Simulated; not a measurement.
# CH$_{4}$OSSi: molecular dynamics (part 1 of 3)

CH$_{4}$OSSi, computed with RKS BHLYP-D4/def2-SVPD.

It belongs to a series of runs on one base structure; here: dynamics from the highest image of the converged band.

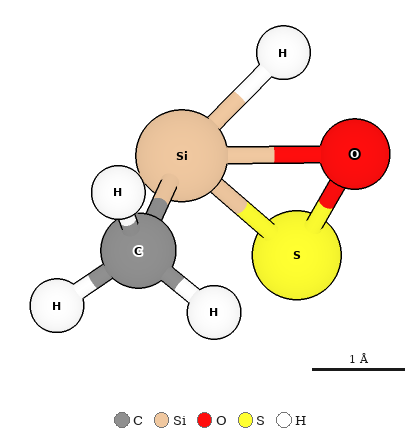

*The input geometry (ball-and-stick view, seen at a tilt).*

Bond lengths as drawn: C–H 1.09 Å, C–Si 1.87 Å, H–Si 1.60 Å, O–S 1.73 Å, O–Si 1.89 Å and S–Si 2.14 Å.

### Input file
```yaml
crystal:
  periodic: [false, false, false]
  atoms:
    - { symbol: C, position_ang: [-0.156828, 1.189659, 0.140528] }
    - { symbol: Si, position_ang: [0.465677, -0.370544, -0.676698] }
    - { symbol: O, position_ang: [0.217078, -1.837952, 0.495007] }
    - { symbol: S, position_ang: [-1.030828, -1.903095, -0.704393] }
    - { symbol: H, position_ang: [0.670918, 1.765465, 0.562022] }
    - { symbol: H, position_ang: [-0.678141, 1.82264, -0.583001] }
    - { symbol: H, position_ang: [-0.856775, 0.920327, 0.935083] }
    - { symbol: H, position_ang: [1.368898, -1.58651, -0.168548] }
basis:
  gaussian: { orbitals: def2-SVPD }
hamiltonian:
  xc: { name: BHLYP }
  dispersion: d4
md:
  timestep: 0.5
  n_steps: 200
  ensemble: nve
  temperature: 100.0
  initial_velocities: maxwell_boltzmann
  seed: 4253
```

Machine: 2 threads of AMD EPYC (Zen 5), 24 GiB of memory available, shared host.

Command:
```bash
dft run input.yaml --threads 2 --pin off --max-ram 3072MiB --backend cpu --events-out ev --progress --plain --runs-dir out
```

### Log
```
Engine: dft, x86_64-unknown-linux-gnu
Functional definition: BHLYP
  parameter a = 0.5
  exchange = (1 - a)*b88_x + a*exact_x
  correlation = lyp_c
1284 factors; integrals over basis functions are off by at most 3.6e-4 eV
mean field evaluation 1: about -21843.9912 eV, gradient 5.0e1 eV
mean field evaluation 2: about -21835.2459 eV, gradient 8.2e1 eV
mean field evaluation 4: about -21849.3928 eV, gradient 3.0e0 eV
mean field evaluation 8: about -21849.4349 eV, gradient 1.1e-1 eV
mean field evaluation 16: about -21849.4350 eV, gradient 1.3e-4 eV
mean field -21849.43500518 eV, -802.9519263612 hartree, gradient 4.7e-5 eV, S^2 0.000000; 0 other end points of the search recorded, 0 dependent functions left out
the calculation of the forces begins
reference -21849.43518208 eV, -802.9519328622 hartree; 24, 24 occupied and 102, 102 virtual orbitals, 1284 factors
md step     0: t =     0.00 fs  T =   100.0 K  F+E_penalty+E_count = -21849.66790576 eV  E_kin = 0.077556 eV  conserved = -21849.59034976 eV  (30 SCF iters)
these checks for a lower state are left out or cut short: starts, cluster_reference, orbital_swaps, neighbouring_geometries, increment
1284 factors; integrals over basis functions are off by at most 3.6e-4 eV
mean field -21849.43332508 eV, -802.9518646188 hartree, gradient 1.5e-5 eV, S^2 0.000000; 0 other end points of the search recorded, 0 dependent functions left out
the calculation of the forces begins
reference -21849.43350167 eV, -802.9518711085 hartree; 24, 24 occupied and 102, 102 virtual orbitals, 1284 factors
md step     1: t =     0.50 fs  T =    97.3 K  F+E_penalty+E_count = -21849.66580863 eV  E_kin = 0.075487 eV  conserved = -21849.59032207 eV  (36 SCF iters)
[... from here on the SCF iterations and repeated set-up lines of each step are left out, up to the last step ...]
md step     2: t =     1.00 fs  T =    89.8 K  F+E_penalty+E_count = -21849.65983053 eV  E_kin = 0.069638 eV  conserved = -21849.59019252 eV  (36 SCF iters)
md step     3: t =     1.50 fs  T =    80.1 K  F+E_penalty+E_count = -21849.65208361 eV  E_kin = 0.062086 eV  conserved = -21849.58999787 eV  (35 SCF iters)
md step     4: t =     2.00 fs  T =    72.0 K  F+E_penalty+E_count = -21849.64565222 eV  E_kin = 0.055842 eV  conserved = -21849.58980991 eV  (36 SCF iters)
md step     5: t =     2.50 fs  T =    69.3 K  F+E_penalty+E_count = -21849.64348316 eV  E_kin = 0.053780 eV  conserved = -21849.58970269 eV  (36 SCF iters)
md step     6: t =     3.00 fs  T =    74.2 K  F+E_penalty+E_count = -21849.64726445 eV  E_kin = 0.057555 eV  conserved = -21849.58970971 eV  (35 SCF iters)
md step     7: t =     3.50 fs  T =    86.5 K  F+E_penalty+E_count = -21849.65692115 eV  E_kin = 0.067118 eV  conserved = -21849.58980353 eV  (36 SCF iters)
md step     8: t =     4.00 fs  T =   104.6 K  F+E_penalty+E_count = -21849.67102903 eV  E_kin = 0.081115 eV  conserved = -21849.58991391 eV  (36 SCF iters)
md step     9: t =     4.50 fs  T =   126.2 K  F+E_penalty+E_count = -21849.68788226 eV  E_kin = 0.097913 eV  conserved = -21849.58996881 eV  (36 SCF iters)
md step    10: t =     5.00 fs  T =   150.4 K  F+E_penalty+E_count = -21849.70660552 eV  E_kin = 0.116676 eV  conserved = -21849.58992925 eV  (35 SCF iters)
md step    11: t =     5.50 fs  T =   177.9 K  F+E_penalty+E_count = -21849.72779183 eV  E_kin = 0.137995 eV  conserved = -21849.58979721 eV  (34 SCF iters)
md step    12: t =     6.00 fs  T =   211.3 K  F+E_penalty+E_count = -21849.75351728 eV  E_kin = 0.163913 eV  conserved = -21849.58960414 eV  (35 SCF iters)
md step    13: t =     6.50 fs  T =   254.7 K  F+E_penalty+E_count = -21849.78689006 eV  E_kin = 0.197497 eV  conserved = -21849.58939337 eV  (34 SCF iters)
md step    14: t =     7.00 fs  T =   312.3 K  F+E_penalty+E_count = -21849.83139474 eV  E_kin = 0.242187 eV  conserved = -21849.58920759 eV  (34 SCF iters)
md step    15: t =     7.50 fs  T =   388.3 K  F+E_penalty+E_count = -21849.89023365 eV  E_kin = 0.301151 eV  conserved = -21849.58908282 eV  (35 SCF iters)
md step    16: t =     8.00 fs  T =   485.7 K  F+E_penalty+E_count = -21849.96576816 eV  E_kin = 0.376721 eV  conserved = -21849.58904719 eV  (34 SCF iters, 3 dispersion substeps)
md step    17: t =     8.50 fs  T =   606.0 K  F+E_penalty+E_count = -21850.05909860 eV  E_kin = 0.469981 eV  conserved = -21849.58911748 eV  (31 SCF iters, 3 dispersion substeps)
md step    18: t =     9.00 fs  T =   748.5 K  F+E_penalty+E_count = -21850.16981573 eV  E_kin = 0.580520 eV  conserved = -21849.58929617 eV  (35 SCF iters, 3 dispersion substeps)
md step    19: t =     9.50 fs  T =   910.8 K  F+E_penalty+E_count = -21850.29597411 eV  E_kin = 0.706406 eV  conserved = -21849.58956801 eV  (35 SCF iters, 3 dispersion substeps)
md step    20: t =    10.00 fs  T =  1088.8 K  F+E_penalty+E_count = -21850.43433921 eV  E_kin = 0.844442 eV  conserved = -21849.58989683 eV  (35 SCF iters, 3 dispersion substeps)
md step    21: t =    10.50 fs  T =  1277.4 K  F+E_penalty+E_count = -21850.58093177 eV  E_kin = 0.990700 eV  conserved = -21849.59023206 eV  (35 SCF iters, 3 dispersion substeps)
md step    22: t =    11.00 fs  T =  1471.5 K  F+E_penalty+E_count = -21850.73176996 eV  E_kin = 1.141246 eV  conserved = -21849.59052412 eV  (35 SCF iters, 3 dispersion substeps)
md step    23: t =    11.50 fs  T =  1666.9 K  F+E_penalty+E_count = -21850.88356316 eV  E_kin = 1.292814 eV  conserved = -21849.59074876 eV  (35 SCF iters, 3 dispersion substeps)
md step    24: t =    12.00 fs  T =  1860.7 K  F+E_penalty+E_count = -21851.03401415 eV  E_kin = 1.443090 eV  conserved = -21849.59092382 eV  (35 SCF iters, 3 dispersion substeps)
md step    25: t =    12.50 fs  T =  2050.6 K  F+E_penalty+E_count = -21851.18149964 eV  E_kin = 1.590396 eV  conserved = -21849.59110376 eV  (35 SCF iters, 3 dispersion substeps)
md step    26: t =    13.00 fs  T =  2234.4 K  F+E_penalty+E_count = -21851.32422364 eV  E_kin = 1.732875 eV  conserved = -21849.59134888 eV  (34 SCF iters, 3 dispersion substeps)
md step    27: t =    13.50 fs  T =  2408.1 K  F+E_penalty+E_count = -21851.45933187 eV  E_kin = 1.867655 eV  conserved = -21849.59167735 eV  (34 SCF iters, 3 dispersion substeps)
md step    28: t =    14.00 fs  T =  2566.7 K  F+E_penalty+E_count = -21851.58264852 eV  E_kin = 1.990601 eV  conserved = -21849.59204756 eV  (34 SCF iters, 3 dispersion substeps)
md step    29: t =    14.50 fs  T =  2703.8 K  F+E_penalty+E_count = -21851.68930499 eV  E_kin = 2.096926 eV  conserved = -21849.59237916 eV  (34 SCF iters, 3 dispersion substeps)
md step    30: t =    15.00 fs  T =  2813.9 K  F+E_penalty+E_count = -21851.77494108 eV  E_kin = 2.182342 eV  conserved = -21849.59259876 eV  (34 SCF iters, 3 dispersion substeps)
md step    31: t =    15.50 fs  T =  2893.6 K  F+E_penalty+E_count = -21851.83682796 eV  E_kin = 2.244157 eV  conserved = -21849.59267053 eV  (33 SCF iters, 3 dispersion substeps)
md step    32: t =    16.00 fs  T =  2942.2 K  F+E_penalty+E_count = -21851.87442383 eV  E_kin = 2.281820 eV  conserved = -21849.59260349 eV  (35 SCF iters, 3 dispersion substeps)
md step    33: t =    16.50 fs  T =  2961.5 K  F+E_penalty+E_count = -21851.88924273 eV  E_kin = 2.296804 eV  conserved = -21849.59243847 eV  (34 SCF iters, 3 dispersion substeps)
md step    34: t =    17.00 fs  T =  2955.3 K  F+E_penalty+E_count = -21851.88423973 eV  E_kin = 2.292015 eV  conserved = -21849.59222450 eV  (35 SCF iters, 3 dispersion substeps)
md step    35: t =    17.50 fs  T =  2928.2 K  F+E_penalty+E_count = -21851.86303561 eV  E_kin = 2.271030 eV  conserved = -21849.59200556 eV  (30 SCF iters, 3 dispersion substeps)
md step    36: t =    18.00 fs  T =  2884.9 K  F+E_penalty+E_count = -21851.82921997 eV  E_kin = 2.237407 eV  conserved = -21849.59181325 eV  (42 SCF iters, 3 dispersion substeps)
md step    37: t =    18.50 fs  T =  2829.2 K  F+E_penalty+E_count = -21851.78585280 eV  E_kin = 2.194186 eV  conserved = -21849.59166688 eV  (41 SCF iters, 3 dispersion substeps)
md step    38: t =    19.00 fs  T =  2764.0 K  F+E_penalty+E_count = -21851.73518324 eV  E_kin = 2.143611 eV  conserved = -21849.59157256 eV  (41 SCF iters, 3 dispersion substeps)
md step    39: t =    19.50 fs  T =  2691.0 K  F+E_penalty+E_count = -21851.67857973 eV  E_kin = 2.087057 eV  conserved = -21849.59152293 eV  (41 SCF iters, 3 dispersion substeps)
md step    40: t =    20.00 fs  T =  2611.2 K  F+E_penalty+E_count = -21851.61666926 eV  E_kin = 2.025171 eV  conserved = -21849.59149864 eV  (41 SCF iters, 3 dispersion substeps)
md step    41: t =    20.50 fs  T =  2524.9 K  F+E_penalty+E_count = -21851.54967640 eV  E_kin = 1.958209 eV  conserved = -21849.59146783 eV  (41 SCF iters, 3 dispersion substeps)
md step    42: t =    21.00 fs  T =  2432.5 K  F+E_penalty+E_count = -21851.47793954 eV  E_kin = 1.886546 eV  conserved = -21849.59139360 eV  (41 SCF iters, 3 dispersion substeps)
md step    43: t =    21.50 fs  T =  2335.4 K  F+E_penalty+E_count = -21851.40248630 eV  E_kin = 1.811237 eV  conserved = -21849.59124890 eV  (41 SCF iters, 3 dispersion substeps)
md step    44: t =    22.00 fs  T =  2236.3 K  F+E_penalty+E_count = -21851.32543929 eV  E_kin = 1.734406 eV  conserved = -21849.59103377 eV  (41 SCF iters, 3 dispersion substeps)
md step    45: t =    22.50 fs  T =  2139.4 K  F+E_penalty+E_count = -21851.24998827 eV  E_kin = 1.659201 eV  conserved = -21849.59078702 eV  (41 SCF iters, 3 dispersion substeps)
md step    46: t =    23.00 fs  T =  2049.1 K  F+E_penalty+E_count = -21851.17977049 eV  E_kin = 1.589193 eV  conserved = -21849.59057790 eV  (41 SCF iters, 3 dispersion substeps)
md step    47: t =    23.50 fs  T =  1969.3 K  F+E_penalty+E_count = -21851.11780834 eV  E_kin = 1.527335 eV  conserved = -21849.59047305 eV  (41 SCF iters, 3 dispersion substeps)
md step    48: t =    24.00 fs  T =  1901.9 K  F+E_penalty+E_count = -21851.06550534 eV  E_kin = 1.475007 eV  conserved = -21849.59049832 eV  (41 SCF iters, 3 dispersion substeps)
md step    49: t =    24.50 fs  T =  1846.0 K  F+E_penalty+E_count = -21851.02227199 eV  E_kin = 1.431649 eV  conserved = -21849.59062343 eV  (41 SCF iters, 3 dispersion substeps)
md step    50: t =    25.00 fs  T =  1799.0 K  F+E_penalty+E_count = -21850.98600489 eV  E_kin = 1.395223 eV  conserved = -21849.59078227 eV  (32 SCF iters, 3 dispersion substeps)
md step    51: t =    25.50 fs  T =  1757.7 K  F+E_penalty+E_count = -21850.95409598 eV  E_kin = 1.363182 eV  conserved = -21849.59091418 eV  (40 SCF iters, 3 dispersion substeps)
md step    52: t =    26.00 fs  T =  1719.2 K  F+E_penalty+E_count = -21850.92434102 eV  E_kin = 1.333349 eV  conserved = -21849.59099232 eV  (42 SCF iters, 3 dispersion substeps)
md step    53: t =    26.50 fs  T =  1681.7 K  F+E_penalty+E_count = -21850.89531866 eV  E_kin = 1.304294 eV  conserved = -21849.59102453 eV  (43 SCF iters, 3 dispersion substeps)
md step    54: t =    27.00 fs  T =  1644.3 K  F+E_penalty+E_count = -21850.86626698 eV  E_kin = 1.275233 eV  conserved = -21849.59103375 eV  (41 SCF iters, 3 dispersion substeps)
md step    55: t =    27.50 fs  T =  1606.2 K  F+E_penalty+E_count = -21850.83677050 eV  E_kin = 1.245734 eV  conserved = -21849.59103683 eV  (40 SCF iters, 3 dispersion substeps)
md step    56: t =    28.00 fs  T =  1567.3 K  F+E_penalty+E_count = -21850.80655423 eV  E_kin = 1.215524 eV  conserved = -21849.59103062 eV  (41 SCF iters, 3 dispersion substeps)
md step    57: t =    28.50 fs  T =  1527.4 K  F+E_penalty+E_count = -21850.77555233 eV  E_kin = 1.184562 eV  conserved = -21849.59099005 eV  (41 SCF iters, 3 dispersion substeps)
md step    58: t =    29.00 fs  T =  1487.2 K  F+E_penalty+E_count = -21850.74427306 eV  E_kin = 1.153397 eV  conserved = -21849.59087612 eV  (42 SCF iters, 3 dispersion substeps)
md step    59: t =    29.50 fs  T =  1448.8 K  F+E_penalty+E_count = -21850.71433045 eV  E_kin = 1.123669 eV  conserved = -21849.59066190 eV  (41 SCF iters, 3 dispersion substeps)
md step    60: t =    30.00 fs  T =  1416.3 K  F+E_penalty+E_count = -21850.68881703 eV  E_kin = 1.098461 eV  conserved = -21849.59035569 eV  (41 SCF iters, 3 dispersion substeps)
md step    61: t =    30.50 fs  T =  1395.3 K  F+E_penalty+E_count = -21850.67212878 eV  E_kin = 1.082103 eV  conserved = -21849.59002547 eV  (42 SCF iters, 3 dispersion substeps)
md step    62: t =    31.00 fs  T =  1391.4 K  F+E_penalty+E_count = -21850.66894321 eV  E_kin = 1.079152 eV  conserved = -21849.58979082 eV  (42 SCF iters, 3 dispersion substeps)
md step    63: t =    31.50 fs  T =  1408.9 K  F+E_penalty+E_count = -21850.68249578 eV  E_kin = 1.092723 eV  conserved = -21849.58977314 eV  (40 SCF iters, 3 dispersion substeps)
md step    64: t =    32.00 fs  T =  1447.8 K  F+E_penalty+E_count = -21850.71286420 eV  E_kin = 1.122836 eV  conserved = -21849.59002851 eV  (41 SCF iters, 3 dispersion substeps)
md step    65: t =    32.50 fs  T =  1503.0 K  F+E_penalty+E_count = -21850.75621099 eV  E_kin = 1.165705 eV  conserved = -21849.59050628 eV  (42 SCF iters, 3 dispersion substeps)
md step    66: t =    33.00 fs  T =  1565.9 K  F+E_penalty+E_count = -21850.80553154 eV  E_kin = 1.214460 eV  conserved = -21849.59107181 eV  (58 SCF iters, 3 dispersion substeps)
md step    67: t =    33.50 fs  T =  1625.9 K  F+E_penalty+E_count = -21850.85256308 eV  E_kin = 1.260982 eV  conserved = -21849.59158144 eV  (42 SCF iters, 3 dispersion substeps)
md step    68: t =    34.00 fs  T =  1673.5 K  F+E_penalty+E_count = -21850.88984065 eV  E_kin = 1.297898 eV  conserved = -21849.59194223 eV  (42 SCF iters, 3 dispersion substeps)
md step    69: t =    34.50 fs  T =  1701.9 K  F+E_penalty+E_count = -21850.91205046 eV  E_kin = 1.319926 eV  conserved = -21849.59212398 eV  (42 SCF iters, 3 dispersion substeps)
md step    70: t =    35.00 fs  T =  1707.6 K  F+E_penalty+E_count = -21850.91649695 eV  E_kin = 1.324360 eV  conserved = -21849.59213714 eV  (42 SCF iters, 3 dispersion substeps)
md step    71: t =    35.50 fs  T =  1690.4 K  F+E_penalty+E_count = -21850.90301202 eV  E_kin = 1.311011 eV  conserved = -21849.59200147 eV  (42 SCF iters, 3 dispersion substeps)
md step    72: t =    36.00 fs  T =  1652.9 K  F+E_penalty+E_count = -21850.87368993 eV  E_kin = 1.281946 eV  conserved = -21849.59174400 eV  (41 SCF iters, 3 dispersion substeps)
md step    73: t =    36.50 fs  T =  1600.3 K  F+E_penalty+E_count = -21850.83251477 eV  E_kin = 1.241115 eV  conserved = -21849.59139967 eV  (42 SCF iters, 3 dispersion substeps)
md step    74: t =    37.00 fs  T =  1539.3 K  F+E_penalty+E_count = -21850.78482614 eV  E_kin = 1.193812 eV  conserved = -21849.59101389 eV  (43 SCF iters, 3 dispersion substeps)
md step    75: t =    37.50 fs  T =  1477.6 K  F+E_penalty+E_count = -21850.73660990 eV  E_kin = 1.145976 eV  conserved = -21849.59063396 eV  (43 SCF iters, 3 dispersion substeps)
md step    76: t =    38.00 fs  T =  1422.8 K  F+E_penalty+E_count = -21850.69375310 eV  E_kin = 1.103453 eV  conserved = -21849.59030005 eV  (43 SCF iters, 3 dispersion substeps)
md step    77: t =    38.50 fs  T =  1381.4 K  F+E_penalty+E_count = -21850.66143117 eV  E_kin = 1.071392 eV  conserved = -21849.59003963 eV  (44 SCF iters, 3 dispersion substeps)
md step    78: t =    39.00 fs  T =  1358.8 K  F+E_penalty+E_count = -21850.64369882 eV  E_kin = 1.053831 eV  conserved = -21849.58986816 eV  (44 SCF iters, 3 dispersion substeps)
md step    79: t =    39.50 fs  T =  1358.3 K  F+E_penalty+E_count = -21850.64325562 eV  E_kin = 1.053465 eV  conserved = -21849.58979074 eV  (44 SCF iters, 3 dispersion substeps)
md step    80: t =    40.00 fs  T =  1381.6 K  F+E_penalty+E_count = -21850.66135248 eV  E_kin = 1.071547 eV  conserved = -21849.58980521 eV  (42 SCF iters, 3 dispersion substeps)
md step    81: t =    40.50 fs  T =  1428.5 K  F+E_penalty+E_count = -21850.69782020 eV  E_kin = 1.107919 eV  conserved = -21849.58990101 eV  (43 SCF iters, 3 dispersion substeps)
md step    82: t =    41.00 fs  T =  1497.2 K  F+E_penalty+E_count = -21850.75123280 eV  E_kin = 1.161173 eV  conserved = -21849.59005994 eV  (38 SCF iters, 3 dispersion substeps)
md step    83: t =    41.50 fs  T =  1584.6 K  F+E_penalty+E_count = -21850.81921270 eV  E_kin = 1.228959 eV  conserved = -21849.59025387 eV  (37 SCF iters, 3 dispersion substeps)
md step    84: t =    42.00 fs  T =  1687.1 K  F+E_penalty+E_count = -21850.89887307 eV  E_kin = 1.308422 eV  conserved = -21849.59045122 eV  (37 SCF iters, 3 dispersion substeps)
md step    85: t =    42.50 fs  T =  1800.9 K  F+E_penalty+E_count = -21850.98729817 eV  E_kin = 1.396672 eV  conserved = -21849.59062589 eV  (36 SCF iters, 3 dispersion substeps)
md step    86: t =    43.00 fs  T =  1922.6 K  F+E_penalty+E_count = -21851.08188926 eV  E_kin = 1.491117 eV  conserved = -21849.59077259 eV  (37 SCF iters, 3 dispersion substeps)
md step    87: t =    43.50 fs  T =  2049.4 K  F+E_penalty+E_count = -21851.18036991 eV  E_kin = 1.589456 eV  conserved = -21849.59091414 eV  (37 SCF iters, 3 dispersion substeps)
md step    88: t =    44.00 fs  T =  2178.2 K  F+E_penalty+E_count = -21851.28037778 eV  E_kin = 1.689287 eV  conserved = -21849.59109044 eV  (38 SCF iters, 3 dispersion substeps)
md step    89: t =    44.50 fs  T =  2304.8 K  F+E_penalty+E_count = -21851.37884155 eV  E_kin = 1.787514 eV  conserved = -21849.59132718 eV  (35 SCF iters, 3 dispersion substeps)
md step    90: t =    45.00 fs  T =  2424.1 K  F+E_penalty+E_count = -21851.47160233 eV  E_kin = 1.879999 eV  conserved = -21849.59160358 eV  (37 SCF iters, 3 dispersion substeps)
md step    91: t =    45.50 fs  T =  2529.7 K  F+E_penalty+E_count = -21851.55374212 eV  E_kin = 1.961896 eV  conserved = -21849.59184619 eV  (36 SCF iters, 3 dispersion substeps)
md step    92: t =    46.00 fs  T =  2615.8 K  F+E_penalty+E_count = -21851.62069586 eV  E_kin = 2.028733 eV  conserved = -21849.59196328 eV  (37 SCF iters, 3 dispersion substeps)
md step    93: t =    46.50 fs  T =  2679.0 K  F+E_penalty+E_count = -21851.66964167 eV  E_kin = 2.077735 eV  conserved = -21849.59190636 eV  (37 SCF iters, 3 dispersion substeps)
md step    94: t =    47.00 fs  T =  2718.9 K  F+E_penalty+E_count = -21851.70033331 eV  E_kin = 2.108632 eV  conserved = -21849.59170120 eV  (35 SCF iters, 3 dispersion substeps)
md step    95: t =    47.50 fs  T =  2737.9 K  F+E_penalty+E_count = -21851.71485596 eV  E_kin = 2.123413 eV  conserved = -21849.59144283 eV  (36 SCF iters, 3 dispersion substeps)
md step    96: t =    48.00 fs  T =  2740.1 K  F+E_penalty+E_count = -21851.71638664 eV  E_kin = 2.125142 eV  conserved = -21849.59124506 eV  (32 SCF iters, 3 dispersion substeps)
md step    97: t =    48.50 fs  T =  2729.0 K  F+E_penalty+E_count = -21851.70764512 eV  E_kin = 2.116469 eV  conserved = -21849.59117582 eV  (36 SCF iters, 3 dispersion substeps)
md step    98: t =    49.00 fs  T =  2706.0 K  F+E_penalty+E_count = -21851.68988221 eV  E_kin = 2.098646 eV  conserved = -21849.59123608 eV  (37 SCF iters, 3 dispersion substeps)
md step    99: t =    49.50 fs  T =  2670.9 K  F+E_penalty+E_count = -21851.66277804 eV  E_kin = 2.071410 eV  conserved = -21849.59136788 eV  (37 SCF iters, 3 dispersion substeps)
md step   100: t =    50.00 fs  T =  2622.2 K  F+E_penalty+E_count = -21851.62513032 eV  E_kin = 2.033635 eV  conserved = -21849.59149518 eV  (37 SCF iters, 3 dispersion substeps)
md step   101: t =    50.50 fs  T =  2558.5 K  F+E_penalty+E_count = -21851.57580851 eV  E_kin = 1.984242 eV  conserved = -21849.59156616 eV  (37 SCF iters, 3 dispersion substeps)
md step   102: t =    51.00 fs  T =  2479.4 K  F+E_penalty+E_count = -21851.51444810 eV  E_kin = 1.922891 eV  conserved = -21849.59155687 eV  (37 SCF iters, 3 dispersion substeps)
md step   103: t =    51.50 fs  T =  2385.7 K  F+E_penalty+E_count = -21851.44174902 eV  E_kin = 1.850276 eV  conserved = -21849.59147289 eV  (37 SCF iters, 3 dispersion substeps)
```

Timing: the BHLYP-D4/def2-SVPD dynamics run behind this (8 atoms in its input) took 4.6 min of wall time on 2 threads of AMD EPYC 9B45 (Zen 5). The machine was shared with other jobs. The program was a development build.
